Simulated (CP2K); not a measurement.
# CH6B2O (SMILES CBBO): PM6

Aim: the energy difference between two shapes of CH6B2O at PM6, from 2 runs. 

Program for the calculation: CP2K 2026.2.

### 1 The structure to begin with

CH6B2O: 10 atoms, total charge 0, spin state singlet. SMILES: `CBBO`. The coordinates come from a GFN2-xTB relaxation. This is one conformer, not always the lowest.

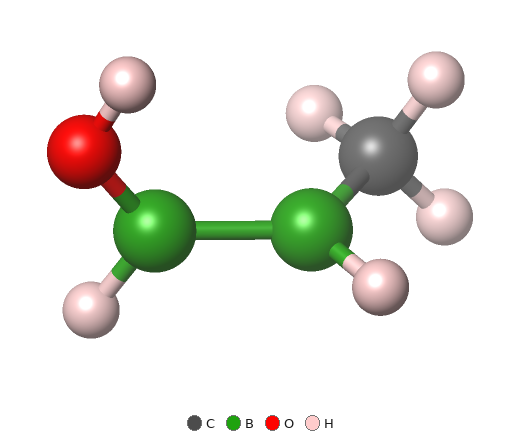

Viewed from a chosen angle; carbon dark grey, boron green, oxygen red, hydrogen pink.

### 2 Energy and forces at PM6

mol.inp

```
&force_eval
  method QUICKSTEP
  &dft
    charge 0
    multiplicity 1
    &qs
      method PM6
      eps_default 1.0E-10
      &se
        &coulomb
          cutoff [angstrom] 50
          rc_range [angstrom] 0
        &end coulomb
        &exchange
          cutoff [angstrom] 50
          rc_range [angstrom] 0
        &end exchange
      &end se
    &end qs
    &poisson
      periodic NONE
      poisson_solver ANALYTIC
    &end poisson
    &scf
      scf_guess ATOMIC
      eps_scf 1.0E-07
      max_scf 80
      &diagonalization
        algorithm STANDARD
      &end diagonalization
      &mixing
        method DIRECT_P_MIXING
        alpha 0.4
      &end mixing
    &end scf
    &print
      &moments
        periodic F
        reference COM
        max_moment 1
      &end moments
      &mo ON
        energies T
        occupation_numbers T
        ndigits 6
        &each
          qs_scf 0
        &end each
        add_last NUMERIC
      &end mo
      &hirshfeld OFF
      &end hirshfeld
    &end print
  &end dft
  &subsys
    &cell
      abc [angstrom] 16.5 14.9 15.9
      periodic NONE
    &end cell
    &coord
      UNIT bohr
      C     -2.1878115     0.8289473    -1.5673766
      B     -0.1962103    -1.1285255    -0.5112276
      B      1.4665787    -0.6772589     2.1221435
      O      3.7515599     0.3991857     2.3908248
      H     -3.9827868    -0.0800866    -2.0036577
      H     -2.5705567     2.4346287    -0.3432499
      H     -1.5015008     1.5733482    -3.3639015
      H      0.0087305    -2.9941955    -1.7097297
      H      0.6529571    -1.3700892     4.0947153
      H      4.5590777     1.0140270     0.8914783
    &end coord
    &topology
      &center_coordinates
      &end center_coordinates
    &end topology
  &end subsys
  &print
    &forces ON
    &end forces
  &end print
&end force_eval
&global
  project mol
  run_type ENERGY_FORCE
  print_level MEDIUM
&end global
```

Launch:

```console
$ OMP_NUM_THREADS=1 cp2k.psmp -i mol.inp > mol.out 2>&1
```

Output:

```text
CP2K| version string:                                       CP2K version 2026.2
[...]
 GLOBAL| Method name                                                        CP2K
[...]
 GLOBAL| Run type                                                   ENERGY_FORCE
[...]
                             - Atoms:                                         10
[...]
                             - Spherical basis functions:                     22
[...]
 Number of electrons:                                                         22
[...]
     1 P_Mix/Diag. 0.40E+00    0.0     0.72272374       -16.4567745428 -1.65E+01
[...]
    22 DIIS/Diag.  0.59E-07    0.0     0.00000008       -22.2821404178 -3.55E-14
  *** SCF run converged in    22 steps ***
  Core-core repulsion energy [eV]:                           1139.34767526763562
  Core Hamiltonian energy [eV]:                              -971.82365480136195
  Two-electron integral energy [eV]:                        -1547.70379304214680
  Electronic energy [eV]:                                   -1745.67555132243569
  Total energy [eV]:                                         -606.32787605479984
  Atomic reference energy [eV]:                               604.20228290465309
  Heat of formation [kcal/mol]:                               -49.01734639375209
[...]
 SE_DIPOLE| Moment [Debye]          0.07048841      -0.55180853       1.76311203
 SE_DIPOLE| Derivative [a.u.]       0.00000000       0.00000000       0.00000000
 ENERGY| Total FORCE_EVAL ( QS ) energy [hartree]            -22.282140417813167
 FORCES| Atomic forces [hartree/bohr]
 FORCES|   Atom     x               y               z               |f|
 FORCES|      1  6.41365680E-03 -1.58887752E-03  6.57814071E-03   9.32370423E-03
 FORCES|      2 -1.67796001E-03  1.22786603E-02  1.85062289E-03   1.25301977E-02
 FORCES|      3 -2.27011911E-02 -6.35548403E-03 -7.21148795E-03   2.46524200E-02
 FORCES|      4  9.72790457E-03  4.73938808E-03 -4.99765541E-03   1.19193325E-02
 FORCES|      5 -7.92661744E-04 -3.42394507E-03  1.75843033E-03   3.92985874E-03
 FORCES|      6  1.01622656E-03 -3.19137377E-04  2.43163985E-03   2.65470101E-03
 FORCES|      7  3.49920645E-03 -3.34331872E-04 -1.43242231E-03   3.79579468E-03
 FORCES|      8  2.45587630E-03 -5.83270005E-03  7.38699990E-04   6.37160859E-03
 FORCES|      9 -1.80307515E-03 -1.35593618E-03 -2.81388464E-04   2.27350443E-03
 FORCES|     10  3.86201734E-03  2.19236369E-03  5.65420360E-04   4.47675515E-03
 FORCES| Sum    -6.07153217E-17 -1.52655666E-16 -5.27355937E-16
 FORCES| Total atomic force                                       5.52353498E-16
[...]
```

It took 1.1 s on 1 thread of Intel Xeon Platinum 8259CL at 2.50GHz (Skylake/Cascade Lake), shared host; peak memory 0.19 GiB.

### 3 The distorted shape

molecule.inp

```
&GLOBAL
 PROJECT_NAME molecule
 RUN_TYPE ENERGY_FORCE
 PRINT_LEVEL MEDIUM
&END GLOBAL

&FORCE_EVAL
 METHOD QS
 &DFT
  CHARGE 0
  MULTIPLICITY 1
  &QS
   METHOD PM6
   EPS_DEFAULT 1.0E-10
   &SE
    &COULOMB
     CUTOFF [angstrom] 50
     RC_RANGE [angstrom] 0
    &END COULOMB
    &EXCHANGE
     CUTOFF [angstrom] 50
     RC_RANGE [angstrom] 0
    &END EXCHANGE
   &END SE
  &END QS
  &POISSON
   PERIODIC NONE
   POISSON_SOLVER ANALYTIC
  &END POISSON
  &SCF
   SCF_GUESS ATOMIC
   EPS_SCF 1.0E-07
   MAX_SCF 80
   &DIAGONALIZATION
    ALGORITHM STANDARD
   &END DIAGONALIZATION
   &MIXING
    METHOD DIRECT_P_MIXING
    ALPHA 0.4
   &END MIXING
  &END SCF
  &PRINT
   &MOMENTS
    PERIODIC F
    REFERENCE COM
    MAX_MOMENT 1
   &END MOMENTS
   &MO ON
    ENERGIES T
    OCCUPATION_NUMBERS T
    NDIGITS 6
    &EACH
     QS_SCF 0
    &END EACH
    ADD_LAST NUMERIC
   &END MO
   &HIRSHFELD OFF
   &END HIRSHFELD
  &END PRINT
 &END DFT
 &SUBSYS
  &CELL
   ABC [angstrom] 16.6 14.8 15.9
   PERIODIC NONE
  &END CELL
  &COORD
   UNIT bohr
   C     -2.1567199     0.7081371    -1.4883237
   B     -0.1700810    -1.1307554    -0.4295026
   B      1.3773004    -0.5714626     2.0244636
   O      3.6740320     0.4804118     2.4349405
   H     -4.0638069    -0.1542697    -2.0348287
   H     -2.7989319     2.4197414    -0.3719057
   H     -1.3305108     1.5140146    -3.2918746
   H     -0.0852323    -2.9512174    -1.8252638
   H      0.7105087    -1.3292938     4.1035630
   H      4.5918039     0.8027953     0.8487610
  &END COORD
  &TOPOLOGY
   &CENTER_COORDINATES
   &END CENTER_COORDINATES
  &END TOPOLOGY
 &END SUBSYS
 &PRINT
  &FORCES ON
  &END FORCES
 &END PRINT
&END FORCE_EVAL
```

Launch:

```console
$ OMP_NUM_THREADS=1 cp2k.psmp molecule.inp > molecule.out
```

Output:

```text
CP2K| version string:                                       CP2K version 2026.2
[...]
 GLOBAL| Method name                                                        CP2K
[...]
 GLOBAL| Run type                                                   ENERGY_FORCE
[...]
                             - Atoms:                                         10
[...]
                             - Spherical basis functions:                     22
[...]
 Number of electrons:                                                         22
[...]
     1 P_Mix/Diag. 0.40E+00    0.0     0.71728481       -16.5323200858 -1.65E+01
[...]
    21 DIIS/Diag.  0.54E-07    0.0     0.00000008       -22.2702102389  4.97E-14
  *** SCF run converged in    21 steps ***
  Core-core repulsion energy [eV]:                           1142.03880346230335
  Core Hamiltonian energy [eV]:                              -969.55044724016477
  Two-electron integral energy [eV]:                        -1556.98319119768826
  Electronic energy [eV]:                                   -1748.04204283900913
  Total energy [eV]:                                         -606.00323937670544
  Atomic reference energy [eV]:                               604.20228290465309
  Heat of formation [kcal/mol]:                               -41.53104615743000
[...]
 SE_DIPOLE| Moment [Debye]          0.18771105      -0.50181305       2.00202678
 SE_DIPOLE| Derivative [a.u.]       0.00000000       0.00000000       0.00000000
 ENERGY| Total FORCE_EVAL ( QS ) energy [hartree]            -22.270210238892169
 FORCES| Atomic forces [hartree/bohr]
 FORCES|   Atom     x               y               z               |f|
 FORCES|      1 -3.43269766E-02  3.37205097E-02 -1.06459785E-02   4.92823595E-02
 FORCES|      2 -1.89125360E-02 -1.63768848E-02 -4.26131252E-02   4.94142167E-02
 FORCES|      3  3.69757607E-03 -1.32126061E-02  5.16335908E-02   5.34253940E-02
 FORCES|      4  1.32743648E-02  3.12352914E-03 -2.01355951E-02   2.43188689E-02
 FORCES|      5  2.49209380E-02  2.60166712E-03  5.52331607E-03   2.56579197E-02
 FORCES|      6  1.20719879E-02 -1.73247951E-02 -4.98137141E-03   2.16955175E-02
 FORCES|      7 -5.04135377E-03 -8.43127513E-03  1.32102597E-02   1.64624606E-02
 FORCES|      8  7.44290927E-03  3.53305613E-03  1.59459073E-02   1.79485750E-02
 FORCES|      9 -6.31767972E-03  5.38213842E-03 -1.54984656E-02   1.75807545E-02
 FORCES|     10  3.19076995E-03  6.98466060E-03  7.56146197E-03   1.07769292E-02
 FORCES| Sum    -6.83481050E-16  2.77555756E-16  7.21644966E-16
 FORCES| Total atomic force                                       1.03196657E-15
[...]
```

Run time: 1.4 s. Hardware: 1 thread of Intel Xeon Platinum 8259CL at 2.50GHz (Skylake/Cascade Lake), shared host; peak memory 0.19 GiB.

### 4 Summary of results

At PM6:

| quantity | value |
| --- | --- |
| first shape: total energy | -22.28214 Eh |
| first shape: dipole moment | 1.85 D |
| first shape: HOMO energy | -9.26 eV |
| first shape: heat of formation at this unrelaxed shape | -49.0 kcal/mol |
| first shape: largest force on an atom | 1.268 eV/Å |
| distorted shape: total energy | -22.27021 Eh |
| distorted shape: dipole moment | 2.07 D |
| distorted shape: HOMO energy | -9.51 eV |
| distorted shape: heat of formation at this unrelaxed shape | -41.5 kcal/mol |
| distorted shape: largest force on an atom | 2.747 eV/Å |
| energy change with the atoms displaced | 0.325 eV |

What this shows: With the atoms displaced the energy rises by 0.32 eV (7.5 kcal/mol). The first shape isn't relaxed at this level, so the change isn't measured from a minimum. The largest force (first shape) is 1.27 eV/Å: the shape isn't a stationary point for this species at this level.
